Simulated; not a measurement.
**Geometry relaxation of CH2BFO (part 1 of 2)**

The run: geometry relaxation of CH2BFO. Method and program: RKS B3LYP-D4/def2-SVPD.

It belongs to a series of runs on one base structure; here: end point B relaxed. Figures and captions count atoms from 1; the log counts them from 0 in places.

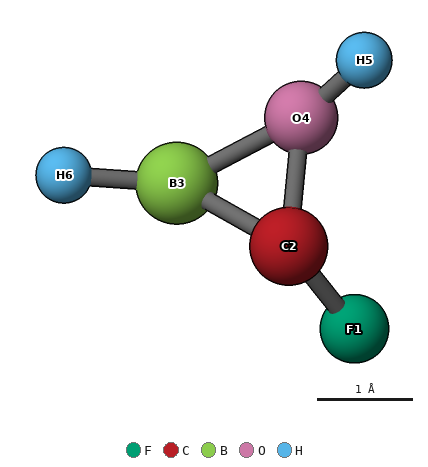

Figure 1. The structure as given in the input (ball-and-stick view, seen at a tilt; atoms are numbered from 1 in the order of the input). Bond lengths as drawn: B–C 1.55 Å, B–H 1.20 Å, B–O 1.52 Å, C–F 1.32 Å, C–O 1.42 Å and H–O 0.99 Å.

**Results in brief**

```tsv
quantity	value
outcome	converged
total energy	−6502.9280 eV
mean-field energy	−6502.8152 eV
largest force (length of the vector) at the end	0.021 eV/Å
hardware	2 threads of Intel Xeon (Sapphire Rapids), 16 GiB of memory available, shared host
wall time	26 s (CPU time 48 s)
peak memory	0.19 GiB
```

**The input**
```yaml
crystal:
  periodic: [false, false, false]
  atoms:
    - { symbol: F, position_ang: [-1.4482, 0.0088, -0.8986] }
    - { symbol: C, position_ang: [-0.1909, -0.1847, -0.5394] }
    - { symbol: B, position_ang: [0.1418, 0.2855, 0.9027] }
    - { symbol: O, position_ang: [0.5746, 0.9975, -0.3723] }
    - { symbol: H, position_ang: [1.13139, 1.3647, -1.10391] }
    - { symbol: H, position_ang: [0.55, -0.1953, 1.9195] }
basis:
  gaussian: { orbitals: def2-SVPD }
hamiltonian:
  xc: b3lyp
  dispersion: d4
relax:
  f_tol: 0.02
  max_steps: 50
output:
  orbitals: {}
```

Launched with:
```bash
dft run input.yaml --threads 2 --pin off --max-ram 3072MiB --backend cpu --events-out ev --progress --plain --runs-dir out
```

**The program's output**
```
The last accepted step is kept in [file] (removed where the run ends without a failure and the disk answers)
Engine: dft, x86_64-unknown-linux-gnu
Functional definition: B3LYP
  parameter a0 = 0.2
  parameter ax = 0.72
  parameter ac = 0.81
  exchange = (1 - a0 - ax)*slater_x + ax*b88_x + a0*exact_x
  correlation = (1 - ac)*vwn_rpa_c + ac*lyp_c
826 factors; their error is unknown
mean field evaluation 1: about -6495.2974 eV, gradient 4.6e1 eV
mean field evaluation 2: about -6473.1244 eV, gradient 9.5e1 eV
mean field evaluation 4: about -6499.5958 eV, gradient 5.7e0 eV
mean field evaluation 8: about -6499.6816 eV, gradient 1.7e-1 eV
mean field evaluation 16: about -6499.6831 eV, gradient 2.3e-4 eV
mean field -6499.68308835 eV, -238.8589478535 hartree, gradient 1.4e-5 eV, S^2 0.000000; 0 other end points of the search recorded, 0 dependent functions left out
the calculation of the forces begins
reference -6499.68333099 eV, -238.8589567701 hartree; 15, 15 occupied and 87, 87 virtual orbitals, 826 factors
relax step   1: F+E_penalty+E_count = -6499.80295459 eV  Δ(F+E_penalty+E_count) = +0.000e0 eV  max|allowed force component| = 4.793e0 eV/Å  Δτ_max = 0.0000 Å  (33 SCF iters, accepted)
these checks for a lower state are left out or cut short: starts, cluster_reference, orbital_swaps, neighbouring_geometries, increment
826 factors; their error is unknown
mean field -6500.80352714 eV, -238.9001232196 hartree, gradient 1.5e-5 eV, S^2 0.000000; 0 other end points of the search recorded, 0 dependent functions left out
[... from here on the field's lines of each further geometry are left out, up to the last ...]
relax step   2: F+E_penalty+E_count = -6500.92250238 eV  Δ(F+E_penalty+E_count) = -1.120e0 eV  max|allowed force component| = 2.919e0 eV/Å  Δτ_max = 0.1951 Å  (41 SCF iters, accepted)
relax step   3: F+E_penalty+E_count = -6501.42325949 eV  Δ(F+E_penalty+E_count) = -5.008e-1 eV  max|allowed force component| = 2.054e0 eV/Å  Δτ_max = 0.1243 Å  (40 SCF iters, accepted)
relax step   4: F+E_penalty+E_count = -6501.71088644 eV  Δ(F+E_penalty+E_count) = -2.876e-1 eV  max|allowed force component| = 1.432e0 eV/Å  Δτ_max = 0.1364 Å  (39 SCF iters, accepted)
relax step   5: F+E_penalty+E_count = -6501.84603527 eV  Δ(F+E_penalty+E_count) = -1.351e-1 eV  max|allowed force component| = 1.163e0 eV/Å  Δτ_max = 0.1417 Å  (39 SCF iters, accepted)
relax step   6: F+E_penalty+E_count = -6501.95426637 eV  Δ(F+E_penalty+E_count) = -1.082e-1 eV  max|allowed force component| = 1.084e0 eV/Å  Δτ_max = 0.0909 Å  (33 SCF iters, accepted)
relax step   7: F+E_penalty+E_count = -6502.00883622 eV  Δ(F+E_penalty+E_count) = -5.457e-2 eV  max|allowed force component| = 5.608e-1 eV/Å  Δτ_max = 0.0521 Å  (36 SCF iters, accepted)
relax step   8: F+E_penalty+E_count = -6502.18156164 eV  Δ(F+E_penalty+E_count) = -1.727e-1 eV  max|allowed force component| = 1.326e0 eV/Å  Δτ_max = 0.1955 Å  (40 SCF iters, accepted)
relax step   9: F+E_penalty+E_count = -6502.27543524 eV  Δ(F+E_penalty+E_count) = -9.387e-2 eV  max|allowed force component| = 1.798e0 eV/Å  Δτ_max = 0.2000 Å  (40 SCF iters, accepted)
relax step  10: F+E_penalty+E_count = -6502.45119672 eV  Δ(F+E_penalty+E_count) = -1.758e-1 eV  max|allowed force component| = 6.149e-1 eV/Å  Δτ_max = 0.1957 Å  (41 SCF iters, accepted)
relax step  11: F+E_penalty+E_count = -6502.50091069 eV  Δ(F+E_penalty+E_count) = -4.971e-2 eV  max|allowed force component| = 1.598e0 eV/Å  Δτ_max = 0.1955 Å  (39 SCF iters, accepted)
relax step  12: F+E_penalty+E_count = -6502.60582947 eV  Δ(F+E_penalty+E_count) = -1.049e-1 eV  max|allowed force component| = 1.751e0 eV/Å  Δτ_max = 0.1744 Å  (40 SCF iters, accepted)
relax step  13: F+E_penalty+E_count = -6502.69293779 eV  Δ(F+E_penalty+E_count) = -8.711e-2 eV  max|allowed force component| = 2.981e0 eV/Å  Δτ_max = 0.1950 Å  (40 SCF iters, accepted)
relax step  14: F+E_penalty+E_count = -6502.78537713 eV  Δ(F+E_penalty+E_count) = -9.244e-2 eV  max|allowed force component| = 2.411e0 eV/Å  Δτ_max = 0.1950 Å  (40 SCF iters, accepted)
relax step  15: F+E_penalty+E_count = -6502.90351702 eV  Δ(F+E_penalty+E_count) = -1.181e-1 eV  max|allowed force component| = 8.603e-1 eV/Å  Δτ_max = 0.1069 Å  (34 SCF iters, accepted)
relax step  16: F+E_penalty+E_count = -6502.92279514 eV  Δ(F+E_penalty+E_count) = -1.928e-2 eV  max|allowed force component| = 2.439e-1 eV/Å  Δτ_max = 0.0260 Å  (35 SCF iters, accepted)
relax step  17: F+E_penalty+E_count = -6502.92624875 eV  Δ(F+E_penalty+E_count) = -3.454e-3 eV  max|allowed force component| = 1.146e-1 eV/Å  Δτ_max = 0.0143 Å  (34 SCF iters, accepted)
relax step  18: F+E_penalty+E_count = -6502.92731753 eV  Δ(F+E_penalty+E_count) = -1.069e-3 eV  max|allowed force component| = 4.001e-2 eV/Å  Δτ_max = 0.0086 Å  (35 SCF iters, accepted)
relax step  19: F+E_penalty+E_count = -6502.92735374 eV  Δ(F+E_penalty+E_count) = -3.620e-5 eV  max|allowed force component| = 1.450e-1 eV/Å  Δτ_max = 0.0099 Å  (36 SCF iters, accepted)
the calculation of the forces begins
reference -6502.81516356 eV, -238.9740494943 hartree; 15, 15 occupied and 87, 87 virtual orbitals, 826 factors
relax step  20: F+E_penalty+E_count = -6502.92774305 eV  Δ(F+E_penalty+E_count) = -3.893e-4 eV  max|allowed force component| = 1.775e-2 eV/Å  Δτ_max = 0.0065 Å  (36 SCF iters, accepted)
```

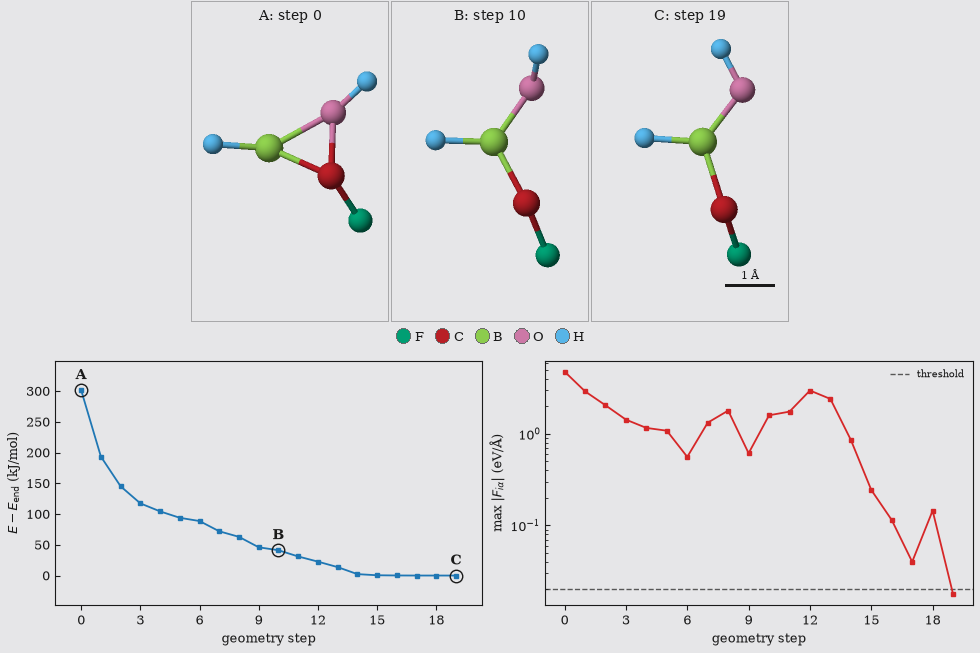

Figure 2. Frames of the relaxation (ball-and-stick view, seen on its broad side) above the curves, on which the letters mark them (the first geometry is step 0 here and step 1 in the log).

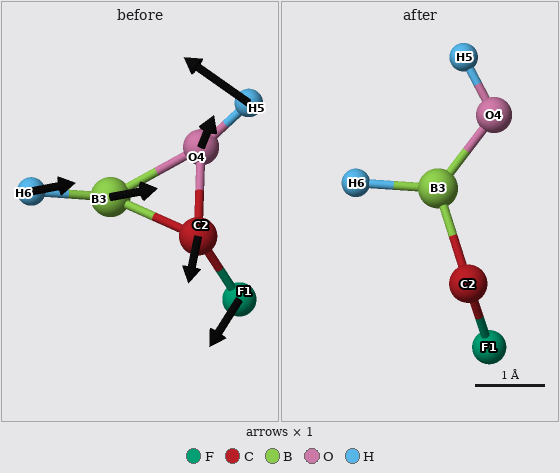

Figure 3. Before (left) and after (right) the relaxation, at one scale (ball-and-stick view, seen on its broad side). The black arrows give the displacements, at true length. The largest move after the best rigid fit is that of H5, 1.19 Å. Largest moves by element: H 1.19 Å, F 0.84 Å, B 0.75 Å, C 0.71 Å, O 0.53 Å. Distances before and after: C2–O4 1.418 → 2.548 Å, B3–O4 1.523 → 1.356 Å, O4–H5 0.990 → 0.963 Å, B3–H6 1.197 → 1.214 Å. Bonds break: C2–O4 (1.42 → 2.55 Å). Among the angles that change: C2–B3–O4 54.9° → 123.3°, B3–O4–H5 162.1° → 114.8°, C2–B3–H6 137.8° → 111.9°. After 19 geometry steps the energy has fallen by 301.5 kJ/mol. Largest force component: 4.8 eV/Å at the start, 0.018 eV/Å at the end. (Atoms are counted from 1 in the order of the input.)

```
826 factors; their error is unknown
mean field -6502.81491669 eV, -238.9740404220 hartree, gradient 2.7e-5 eV, S^2 0.000000; 1 other end points of the search recorded, 0 dependent functions left out
the calculation of the forces begins
reference -6502.81516356 eV, -238.9740494943 hartree; 15, 15 occupied and 87, 87 virtual orbitals, 826 factors
Total energy: -6502.92798992 eV, -238.9781957866 hartree
Atom 0 at    -2.011246    -0.395330    -0.502546 Å, force     0.013480    -0.000753    -0.000021 eV/Å
Atom 1 at    -0.722021    -0.603690    -0.536204 Å, force    -0.017755     0.004759    -0.009441 eV/Å
Atom 2 at     0.268797     0.343424     0.158694 Å, force     0.009841    -0.002055     0.013997 eV/Å
Atom 3 at     0.983980     1.288385    -0.500801 Å, force    -0.005079    -0.009975    -0.009189 eV/Å
Atom 4 at     1.722012     1.656116    -0.003496 Å, force    -0.001088     0.007099     0.003026 eV/Å
Atom 5 at     0.517168    -0.012405     1.292343 Å, force     0.000601     0.000925     0.001628 eV/Å
Dipole moment:     0.255356     0.342446     0.323360 e Å
```

**Trajectory as extended XYZ (Å, eV, eV/Å), 20 frames, from step=1 to step=20**
```
6
Properties=species:S:1:pos:R:3:forces:R:3 step=1 energy=-6499.80296
F    -1.4482    0.0088   -0.8986   -2.0518   0.7997  -1.9839
C    -0.1909   -0.1847   -0.5394   -0.6795  -3.1036   3.8421
B     0.1418    0.2855    0.9027    1.0587  -3.4535  -2.5141
O     0.5746    0.9975   -0.3723    1.1219   4.7933  -0.6918
H     1.1314    1.3647   -1.1039    0.3662  -0.4070   0.9825
H     0.5500   -0.1953    1.9195    0.1845   1.3711   0.3653
6
Properties=species:S:1:pos:R:3:forces:R:3 step=2 energy=-6500.92250
F    -1.4917    0.0762   -1.0587    0.4029  -0.1747  -0.0767
C    -0.2732   -0.2391   -0.5174   -1.3772  -1.0346   1.6112
B     0.1892    0.1311    0.8702    0.6077  -1.5691  -1.1859
O     0.5332    0.9978   -0.3467    0.4459   2.9186  -0.0153
H     1.1352    1.3659   -1.0298    0.3288  -0.7521   0.6181
H     0.6661   -0.0555    1.9904   -0.4080   0.6118  -0.9513
6
Properties=species:S:1:pos:R:3:forces:R:3 step=3 energy=-6501.42326
F    -1.5278    0.0543   -1.0755    1.1466  -0.6694   0.4163
C    -0.3304   -0.2599   -0.4772   -2.0539  -0.0352  -1.0332
B     0.2067    0.0445    0.8010    1.3622   0.2045   0.7381
O     0.5024    1.0655   -0.3172    0.0319   1.6136   0.0289
H     1.2137    1.3390   -0.9372   -0.0491  -0.9700   0.5157
H     0.6940    0.0331    1.9141   -0.4376  -0.1434  -0.6658
6
Properties=species:S:1:pos:R:3:forces:R:3 step=4 energy=-6501.71089
F    -1.5804   -0.0184   -1.0878    1.4319  -0.4057   0.6058
C    -0.3951   -0.2381   -0.4702   -1.4304   0.0947  -0.5931
B     0.2652    0.0303    0.7504    0.2584   0.8451  -0.1329
O     0.4711    1.1721   -0.2932    0.8563   0.5055  -0.3900
H     1.2938    1.2708   -0.8503   -1.0590  -0.6061   0.7372
H     0.7041    0.0597    1.8591   -0.0572  -0.4335  -0.2270
6
Properties=species:S:1:pos:R:3:forces:R:3 step=5 energy=-6501.84603
F    -1.5485   -0.0789   -1.1234    0.5493  -0.2630   0.3322
C    -0.4661   -0.2046   -0.3941   -0.9090  -0.3881  -0.8085
B     0.3015    0.1392    0.7125   -0.4951   0.1997   0.2557
O     0.4384    1.2453   -0.3466   -0.3514   0.5203   1.1626
H     1.2957    1.1830   -0.7391    0.9695  -0.0796  -0.9584
H     0.7378   -0.0075    1.7988    0.2367   0.0107   0.0165
```
